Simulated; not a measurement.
# ZrC (model cell, started as CsCl type): following an unstable mode, part 2 of 3

Wanted: the energy along a soft mode of ZrC (model cell, started as CsCl type) and the structure at the end.

DFT LDA, scalar-relativistic, plane waves, PAW.

So far, highest frequency on the path or at a solved wavevector (cm⁻¹): step 2 (response at finite wavevector) 483. Also lowest frequency on the path (cm⁻¹): step 2 -269.

The structure was built from a prototype and need not be the compound's stable phase.

## 5. Energy along the mode, all amplitudes (two of the runs are shown above)

An imaginary frequency means negative curvature, so the energy should fall and then rise again as anharmonic terms take over.

Numbers from this step:

```
depth at the lowest point sampled  : 84.28 meV/atom
largest atomic shift at that point : 0.6 Å
```

Energy from the parent against largest atomic shift:

| largest atomic shift (Å) | energy from the parent (meV/atom) |
| --- | --- |
| 0.000 | 0 |
| 0.040 | -0.865 |
| 0.080 | -3.46 |
| 0.140 | -9.95 |
| 0.220 | -21.5 |
| 0.320 | -38.6 |
| 0.450 | -63.4 |
| 0.600 | -84.3 |

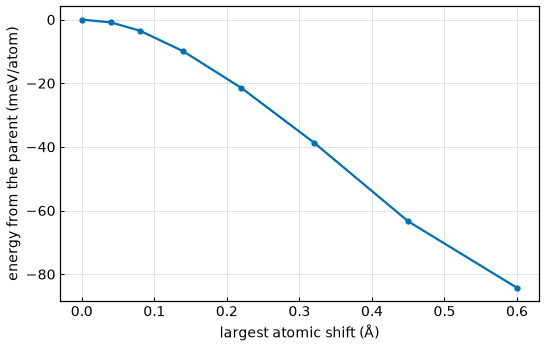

Energy from the parent, plotted against largest atomic shift.

Displacement at unit largest shift by atom:

| atom | x (Å) | y (Å) | z (Å) | size |
| --- | --- | --- | --- | --- |
| Zr1 | -0.37 | 0.00 | 0.00 | 0.37 |
| Zr2 | 0.00 | 0.00 | 0.00 | 0.00 |
| Zr3 | 0.37 | 0.00 | 0.00 | 0.37 |
| Zr4 | 0.00 | 0.00 | 0.00 | 0.00 |
| C5 | 0.00 | 0.00 | 0.00 | 0.00 |
| C6 | 1.00 | 0.00 | 0.00 | 1.00 |
| C7 | 0.00 | 0.00 | 0.00 | 0.00 |
| C8 | -1.00 | 0.00 | 0.00 | 1.00 |

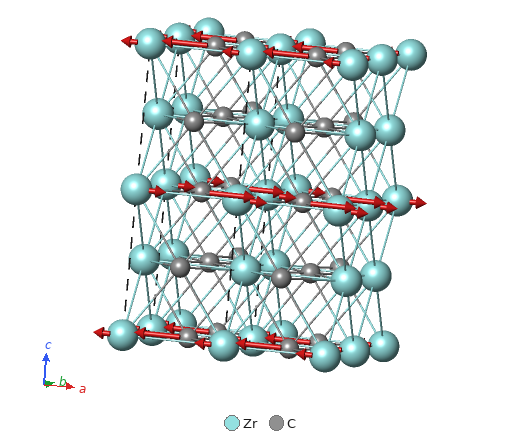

Displacement at unit largest shift as arrows, the longest 1 Å. 2×2×1 cells are drawn. Some periodic images of atoms are drawn too.

The lowest of the steps tried is the last one, at 0.6 Å, 84.3 meV/atom below the parent; the bottom of the well need not coincide with a step.

## 6. Relaxation from the frozen mode

Starting from the lowest point found, all atoms and the cell are let go, so that strain and other modes of the same symmetry can join in.

The input, input.yaml:

```yaml
crystal:
  lattice:
    - [2.8705367897, 0.0, 0.0]
    - [0.0, 2.8705367897, -2.8705367897]
    - [0.0, 5.7410735793, 5.7410735793]
  atoms:
    - { symbol: Zr, position: [-0.0780649999, 1.0, 0.0] }
    - { symbol: Zr, position: [0.0, 0.5, 0.25] }
    - { symbol: Zr, position: [0.0780649999, 0.0, 0.5] }
    - { symbol: Zr, position: [0.0, 0.5, 0.75] }
    - { symbol: C, position: [0.5, 0.0, 0.25] }
    - { symbol: C, position: [0.7090201394, 0.5, 0.5] }
    - { symbol: C, position: [0.5, 0.0, 0.75] }
    - { symbol: C, position: [0.2909798606, 0.5, 0.0] }
kpoints:
  mp_grid: { grid: [12, 8, 4] }
hamiltonian:
  xc: lda
scf:
  occupations: { method: methfessel_paxton, width: 0.15 }
output:
  forces: true
  stress: true
  eigenvalues: true
relax:
  adjacent_minimum: "off"
  f_tol: 0.002
  max_steps: 120
  cell: { stress_tol: 0.03 }
```

The run is started by

```console
dft run input.yaml --threads 4 --pin off --max-ram 7168MiB --backend cpu --events-out ev --progress --plain --runs-dir out
```

Numbers of over 12 decimals in the logs are rounded to 6 here.

What it wrote:

```text
[...]
Crystal: 8 atoms, lattice volume = 94.613 Å³
Basis set: ecut = 420 eV, 1847 PW (Γ)
Bands: 40, of which v1, the nominal top of the filled ones, is band 32 counted from 1 (31 counted from 0)
Symmetry: 8 space group operations
[...]
k-points: 105 of 384
[...]
SCF iter   1: F=—  HF=-17280.329684 eV  |F-HF|=—  |Δ(HF+E_count)|=         —  Δρ=1.51e-2  dr2=3.15e-1  ethr=1.77e-3  ⟨swp⟩=4.4  Hψ=16203  notcnv=0
[...]
SCF iter   7: F=-17280.271898 eV  HF=-17280.271898 eV  |F-HF|=2.67e-8  |Δ(HF+E_count)|=   4.35e-7  S|Δr|=    0.00e0  Δρ=7.59e-6  dr2=5.75e-8  ethr=1.56e-10  ⟨swp⟩=7.8  Hψ=18472  notcnv=0
SCF 1 converged in 7 iterations: F = -17280.271898 eV  dr2 = 5.75e-8
[...]
relax step   1: F+E_penalty+E_count = -17280.27189828 eV  Δ(F+E_penalty+E_count) = +0.000e0 eV  max|allowed force component| = 1.880e0 eV/Å  Δτ_max = 0.0000 Å  P = +10.023 GPa  Ω = 94.613 Å³  (7 SCF iters, dr2 threshold 1.00e-7 eV, accepted)
Crystal: 8 atoms, lattice volume = 99.998 Å³
Basis set: ecut = 420 eV, 1957 PW (Γ)
[...]
SCF iter   7: F=-17281.240195 eV  HF=-17281.240195 eV  |F-HF|=3.72e-8  |Δ(HF+E_count)|=   2.27e-7  S|Δr|=    0.00e0  Δρ=8.51e-6  dr2=7.70e-8  ethr=1.25e-9  ⟨swp⟩=5.9  Hψ=16258  notcnv=0
SCF 2 converged in 7 iterations: F = -17281.240195 eV  dr2 = 7.70e-8
relax step   2: F+E_penalty+E_count = -17281.24019482 eV  Δ(F+E_penalty+E_count) = -9.683e-1 eV  max|allowed force component| = 1.554e0 eV/Å  Δτ_max = 0.1949 Å  P = -3.486 GPa  Ω = 99.998 Å³  energy of the carried Pulay correction = -9.932e-3 eV  (7 SCF iters, dr2 threshold 8.00e-7 eV, accepted)
Crystal: 8 atoms, lattice volume = 100.037 Å³
Basis set: ecut = 420 eV, 1989 PW (Γ)
[...]
SCF iter   7: F=-17282.038376 eV  HF=-17282.038376 eV  |F-HF|=5.19e-8  |Δ(HF+E_count)|=   2.00e-7  S|Δr|=    0.00e0  Δρ=7.53e-6  dr2=8.07e-8  ethr=1.25e-9  ⟨swp⟩=5.0  Hψ=14269  notcnv=0
the search or the solves at the SCF's close seem to have found levels that the self-consistency loop had missed (the run counts 1). By its estimate they hold under 1e-12 electrons; where the run keeps them, the occupations were computed again with them
SCF 3 converged in 7 iterations: F = -17282.038376 eV  dr2 = 8.07e-8
relax step   3: F+E_penalty+E_count = -17282.03837611 eV  Δ(F+E_penalty+E_count) = -7.982e-1 eV  max|allowed force component| = 1.390e0 eV/Å  Δτ_max = 0.1950 Å  P = -3.464 GPa  Ω = 100.037 Å³  energy of the carried Pulay correction = -1.000e-2 eV  (7 SCF iters, dr2 threshold 8.00e-7 eV, accepted)
[... from here on, the SCF cycles and remarks between the steps are left out ...]
relax step   4: F+E_penalty+E_count = -17282.96813642 eV  Δ(F+E_penalty+E_count) = -9.298e-1 eV  max|allowed force component| = 1.150e0 eV/Å  Δτ_max = 0.1901 Å  P = +0.529 GPa  Ω = 98.608 Å³  energy of the carried Pulay correction = -7.420e-3 eV  (6 SCF iters, dr2 threshold 8.00e-7 eV, accepted)
relax step   5: F+E_penalty+E_count = -17284.14631453 eV  Δ(F+E_penalty+E_count) = -1.178e0 eV  max|allowed force component| = 1.241e0 eV/Å  Δτ_max = 0.1951 Å  P = +6.165 GPa  Ω = 96.850 Å³  energy of the carried Pulay correction = -4.194e-3 eV  (6 SCF iters, dr2 threshold 8.00e-7 eV, accepted)
relax step   6: F+E_penalty+E_count = -17285.31431666 eV  Δ(F+E_penalty+E_count) = -1.168e0 eV  max|allowed force component| = 1.919e0 eV/Å  Δτ_max = 0.1952 Å  P = +13.409 GPa  Ω = 94.971 Å³  energy of the carried Pulay correction = -6.790e-4 eV  (6 SCF iters, dr2 threshold 8.00e-7 eV, accepted)
relax step   7: F+E_penalty+E_count = -17287.00737131 eV  Δ(F+E_penalty+E_count) = -1.693e0 eV  max|allowed force component| = 2.523e0 eV/Å  Δτ_max = 0.1660 Å  P = +19.706 GPa  Ω = 93.651 Å³  energy of the carried Pulay correction = +1.834e-3 eV  (7 SCF iters, dr2 threshold 8.00e-7 eV, accepted)
relax step   8: F+E_penalty+E_count = -17288.42090452 eV  Δ(F+E_penalty+E_count) = -1.414e0 eV  max|allowed force component| = 1.667e0 eV/Å  Δτ_max = 0.1154 Å  P = +13.232 GPa  Ω = 95.372 Å³  energy of the carried Pulay correction = -1.435e-3 eV  (7 SCF iters, dr2 threshold 8.00e-7 eV, accepted)
relax step   9: F+E_penalty+E_count = -17289.12417030 eV  Δ(F+E_penalty+E_count) = -7.033e-1 eV  max|allowed force component| = 4.579e-1 eV/Å  Δτ_max = 0.1214 Å  P = +3.338 GPa  Ω = 98.380 Å³  energy of the carried Pulay correction = -7.005e-3 eV  (7 SCF iters, dr2 threshold 8.00e-7 eV, accepted)
relax step  10: F+E_penalty+E_count = -17289.16740001 eV  Δ(F+E_penalty+E_count) = -4.323e-2 eV  max|allowed force component| = 6.545e-3 eV/Å  Δτ_max = 0.0490 Å  P = +0.002 GPa  Ω = 99.589 Å³  energy of the carried Pulay correction = -9.197e-3 eV  (5 SCF iters, dr2 threshold 8.00e-7 eV, accepted)
relax step  11: F+E_penalty+E_count = -17289.16776695 eV  Δ(F+E_penalty+E_count) = -3.669e-4 eV  max|allowed force component| = 7.096e-4 eV/Å  Δτ_max = 0.0008 Å  P = -0.009 GPa  Ω = 99.590 Å³  energy of the carried Pulay correction = -9.199e-3 eV  (3 SCF iters, dr2 threshold 8.00e-7 eV, accepted)
relax step  12: F+E_penalty+E_count = -17289.28052953 eV  Δ(F+E_penalty+E_count) = -1.128e-1 eV  max|allowed force component| = 5.185e-4 eV/Å  Δτ_max = 0.0000 Å  P = +0.995 GPa  Ω = 99.590 Å³  stress off target by 1.69e0 GPa  SCF on the basis re-selected at this cell (its energy is not comparable with the rows above)  (7 SCF iters)
relax step  13: F+E_penalty+E_count = -17289.28281629 eV  Δ(F+E_penalty+E_count) = -2.287e-3 eV  max|allowed force component| = 4.726e-4 eV/Å  Δτ_max = 0.0001 Å  P = +0.032 GPa  Ω = 99.976 Å³  energy of the carried Pulay correction = -6.407e-4 eV  (4 SCF iters, dr2 threshold 8.00e-7 eV, accepted)
relax step  14: F+E_penalty+E_count = -17289.28279879 eV  Δ(F+E_penalty+E_count) = +1.750e-5 eV  max|allowed force component| = 9.146e-5 eV/Å  Δτ_max = 0.0000 Å  P = -0.000 GPa  Ω = 99.989 Å³  energy of the carried Pulay correction = -6.625e-4 eV  (4 SCF iters, dr2 threshold 1.45e-8 eV, accepted)
[...]
SCF iter   4: F=-17289.283487 eV  HF=-17289.283487 eV  |F-HF|=0.00e0  |Δ(HF+E_count)|=  7.60e-10  S|Δr|=    0.00e0  Δρ=1.02e-7  dr2=6.27e-12  ethr=1.00e-12  ⟨swp⟩=5.2  Hψ=21369  notcnv=0
SCF 15 converged in 4 iterations: F = -17289.283487 eV  dr2 = 6.27e-12
relax step  15: F+E_penalty+E_count = -17289.28348699 eV  Δ(F+E_penalty+E_count) = -6.882e-4 eV  max|allowed force component| = 9.269e-5 eV/Å  Δτ_max = 0.0000 Å  P = +0.001 GPa  Ω = 99.989 Å³  stress off target by 9.42e-3 GPa  SCF on the basis re-selected at this cell (its energy is not comparable with the rows above)  (4 SCF iters)
[...]
SCF converged after 4 iterations
[...]
Free energy (F): -17289.283487 eV
[...]
Internal energy: -17289.284048 eV  (E = F + TS)
E sigma→0 (E₀):  -17289.283627 eV
Entropy (-TS):   0.000561 eV (0.070 meV/atom)
Fermi energy:    15.226419 eV
[...]
--- Forces (eV/Å), atoms counted from 1 ---
  atom   1  Zr    -0.00009269     0.00000000    -0.00000000
  atom   2  Zr     0.00000000    -0.00000000     0.00000000
  atom   3  Zr     0.00009269    -0.00000000     0.00000000
  atom   4  Zr    -0.00000000     0.00000000     0.00000000
  atom   5  C      0.00000000     0.00000000     0.00000000
  atom   6  C     -0.00006333     0.00000000    -0.00000000
  atom   7  C     -0.00000000    -0.00000000     0.00000000
  atom   8  C      0.00006333    -0.00000000     0.00000000
  max |Σ_I F_I| component: 2.71e-20 eV/Å
--- Stress (GPa, compression-positive) ---
        0.009424       0.000000      -0.000000
        0.000000      -0.002985       0.005023
       -0.000000       0.005023      -0.002985
  P = ⅓ Tr σ = 0.0012 GPa (0.012 kbar)
--- Band table (eV; the first three rows and the last of 105) ---
  k-point 0: bands = [... 28 lower, 14.8522, 14.8522, 15.3354, 15.3465, 16.1727, 16.1772, 16.1794, 16.2691, ... 4 higher]
  k-point 1: bands = [... 28 lower, 14.9402, 15.0745, 15.1373, 15.2659, 15.2769, 15.5763, 15.5891, 16.1028, ... 4 higher]
  k-point 2: bands = [... 28 lower, 15.1109, 15.1109, 15.1361, 15.1361, 15.1485, 15.1485, 15.6513, 15.6513, ... 4 higher]
  k-point 104: bands = [... 28 lower, 13.7374, 13.7374, 13.7374, 13.7374, 16.4393, 16.4393, 16.4393, 16.4393, ... 4 higher]
--- Relaxed structure (13 steps of the walk, 13 accepted, 2 SCFs on fresh bases) ---
  F+E_penalty+E_count = -17289.28348699 eV   max|allowed force component| = 9.269e-5 eV/Å   (the final SCF, on the basis selected at the relaxed cell)
  cell:  # Å, volume = 99.9891 Å³
    - [3.279334, 0, 0]
    - [0, 2.322554, -2.322554]
    - [0, 6.564041, 6.564041]
  atoms:
    - { symbol: Zr, position: [-0.499998, 1.0, 0.0] }
    - { symbol: Zr, position: [0, 0.500000, 0.250000] }
    - { symbol: Zr, position: [0.499998, 0.0, 0.500000] }
    - { symbol: Zr, position: [0, 0.500000, 0.750000] }
    - { symbol: C, position: [0.5, 0.0, 0.250000] }
    - { symbol: C, position: [1.000001, 0.500000, 0.5] }
    - { symbol: C, position: [0.5, 0.0, 0.750000] }
    - { symbol: C, position: [-1.2781665836497271e-6, 0.5, 0.0] }
```

The job ended after 78 s (4 threads of Arm Neoverse V2, shared host; peak memory 0.64 GiB; 5.1 min of CPU time).

The steps of the relaxation:

| step | energy less that of the first step (eV) | largest force component (eV/Å) | pressure (GPa) | volume (Å³) |
| --- | --- | --- | --- | --- |
| 1 | 0.0000 | 1.8796 | 10.02 | 94.61 |
| 2 | -0.9683 | 1.5539 | -3.49 | 100.00 |
| 3 | -1.7665 | 1.3901 | -3.46 | 100.04 |
| 4 | -2.6962 | 1.1502 | 0.53 | 98.61 |
| 5 | -3.8744 | 1.2412 | 6.16 | 96.85 |
| 6 | -5.0424 | 1.9193 | 13.41 | 94.97 |
| 7 | -6.7355 | 2.5225 | 19.71 | 93.65 |
| 8 | -8.1490 | 1.6666 | 13.23 | 95.37 |
| 9 | -8.8523 | 0.4579 | 3.34 | 98.38 |
| 10 | -8.8955 | 0.0065 | 0.00 | 99.59 |
| 11 | -8.8959 | 0.0007 | -0.01 | 99.59 |
| 12* | -9.0086 | 0.0005 | 0.99 | 99.59 |
| 13 | -9.0109 | 0.0005 | 0.03 | 99.98 |
| 14 | -9.0109 | 0.0001 | 0.00 | 99.99 |
| 15* | -9.0116 | 0.0001 | 0.00 | 99.99 |

Relaxation steps marked * repeat the geometry before them on a plane-wave basis chosen anew for their cell, so energy and pressure can jump there.

Forces are held to the 8 operations that the run works with; a distortion that breaks them can't arise in this run.

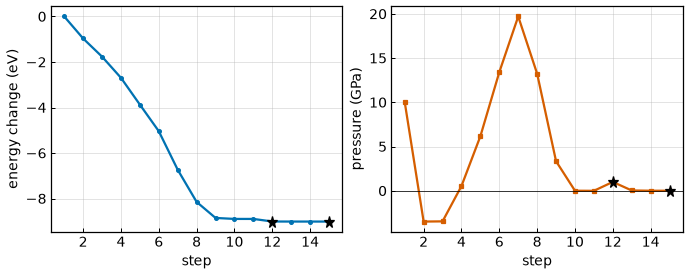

Energy and pressure along the relaxation. Stars mark steps on a basis chosen anew.

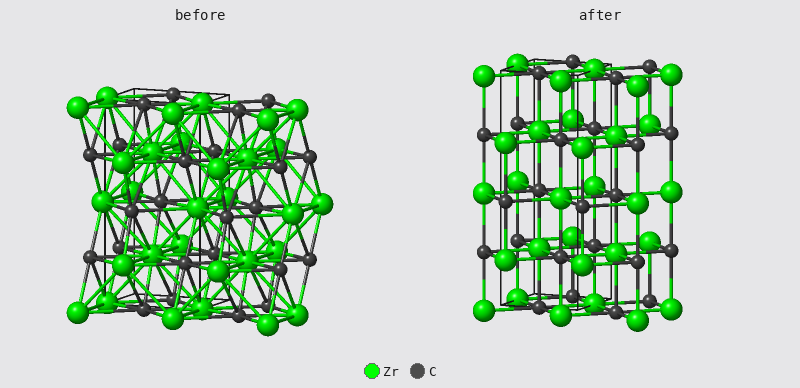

Before and after, at one scale.

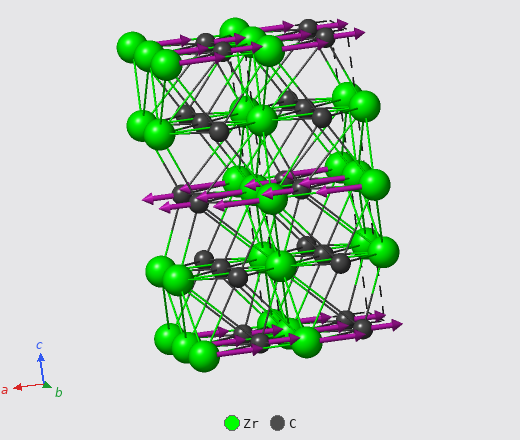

Displacements in the relaxation, scaled, measured against the changing cell; the longest in the cell stands for 1.38 Å. 2×2×1 cells are drawn. Some periodic images of atoms are drawn too.

| cell as run | before | after | change |
| --- | --- | --- | --- |
| a (Å) | 2.871 | 3.279 | +14.2 % |
| b (Å) | 4.060 | 3.285 | -19.1 % |
| c (Å) | 8.119 | 9.283 | +14.3 % |
| volume (Å³/atom) | 11.83 | 12.50 | +5.7 % |

The atoms that moved most (Å, as changes of fractional coordinates times the final cell):

| atom | dx | dy | dz | length |
| --- | --- | --- | --- | --- |
| Zr1 | -1.384 | 0.000 | 0.000 | 1.384 |
| Zr3 | 1.384 | 0.000 | 0.000 | 1.384 |
| C6 | 0.954 | 0.000 | 0.000 | 0.954 |
| C8 | -0.954 | 0.000 | 0.000 | 0.954 |

The relaxed structure:

```xyz
8
Lattice="3.2793 0.0000 0.0000 0.0000 2.3226 -2.3226 0.0000 6.5640 6.5640" Properties=species:S:1:pos:R:3 pbc="T T T"
Zr   -1.6397    2.3226   -2.3226
Zr    0.0000    2.8023    0.4797
Zr    1.6397    3.2820    3.2820
Zr    0.0000    6.0843    3.7618
C     1.6397    1.6410    1.6410
C     3.2793    4.4433    2.1207
C     1.6397    4.9230    4.9230
C     0.0000    1.1613   -1.1613
```

Numbers from this step:

```yaml
pressure: 0.001152 GPa
volume_per_atom: 12.50 Å³
```

The distorted start has space group Pmma; the relaxation ends in Fm-3m.

## 7. The new phase in its own primitive cell

The relaxed structure is symmetrised, reduced to its primitive cell and relaxed tightly, as its phonons need.

System of this step: ZrC (model cell, started as CsCl type). The structure is cubic, space group Fm-3m (No. 225). Conventional cell: a = 4.641 Å, b = 4.641 Å, c = 4.641 Å, α = 90.00°, β = 90.00°, γ = 90.00°. Nearest to Zr lie 6 C at 2.32 Å. Nearest to C lie 6 Zr at 2.32 Å. Farther neighbours are not listed.

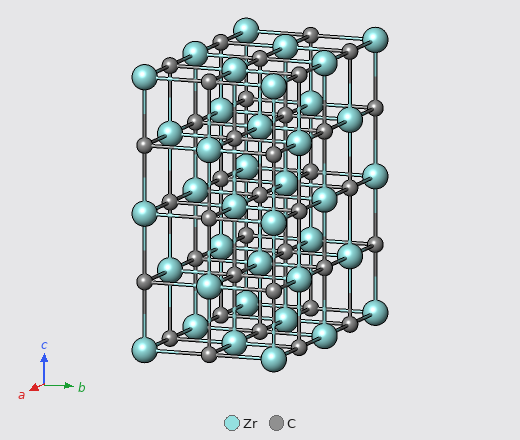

The cell of this step (zirconium light teal, carbon grey). 2×1×2 conventional cells are drawn. Some periodic images of atoms are drawn too.

input.yaml, the sections that differ from step 6:

```yaml
crystal:
  lattice:
    - [0.0, 2.3207112598, 2.3207112598]
    - [2.3207112598, 0.0, 2.3207112598]
    - [2.3207112598, 2.3207112598, 0.0]
  atoms:
    - { symbol: Zr, position: [0.0, 0.0, 0.0] }
    - { symbol: C, position: [0.5, 0.5, 0.5] }
kpoints:
  mp_grid: { grid: [14, 14, 14] }
relax:
  adjacent_minimum: "off"
  f_tol: 0.001
  max_steps: 60
  cell: { stress_tol: 0.01 }
# hamiltonian, scf, output: as in step 6
```

What it wrote:

```text
[...]
Crystal: 2 atoms, lattice volume = 24.997 Å³
Basis set: ecut = 420 eV, 531 PW (Γ)
Bands: 12, of which v1, the nominal top of the filled ones, is band 8 counted from 1 (7 counted from 0)
Symmetry: 48 space group operations
[...]
k-points: 104 of 2744
[...]
k-point 103: bands = [... 4 lower, 5.8116, 12.6104, 12.8648, 12.9220, 17.9415, 19.2150, 21.1429, 22.3323]
--- Relaxed structure (3 steps of the walk, 3 accepted, 1 SCFs on fresh bases) ---
[...]
cell:  # Å, volume = 24.9991 Å³
    - [0, 2.320767, 2.320767]
    - [2.320767, 0, 2.320767]
    - [2.320767, 2.320767, 0]
  atoms:
    - { symbol: Zr, position: [0, 0, 0] }
    - { symbol: C, position: [0.5, 0.5, 0.5] }
[key lines of the parts left out:]
SCF converged after 7 iterations
Free energy (F): -4322.321040 eV
Fermi energy:    15.238417 eV
P = ⅓ Tr σ = 0.0002 GPa (0.002 kbar)
```

The job ended after 2 s (4 threads; peak memory 0.34 GiB; 6.7 s of CPU time).

Little changed from the start: no atom moved by 0.005 Å and no cell edge by 0.1 %.

This step gave:

```yaml
pressure: 1.60e-4 GPa
```

The forces vanish by symmetry and the pressure is 0.000 GPa, within the tolerances set. The cell now holds 12.50 Å³/atom.

(Continued in part 3 of 3.)

[Logs are printed without paths, hosts, clocks, repeated set-up lines and the standing remarks that a program may print on its own settings, such as how far it seeks lower states.]

[Hosts, paths, dates, database ids (printed as entryN), source tags and the programs' standing remarks are cut or masked in the printed files.]
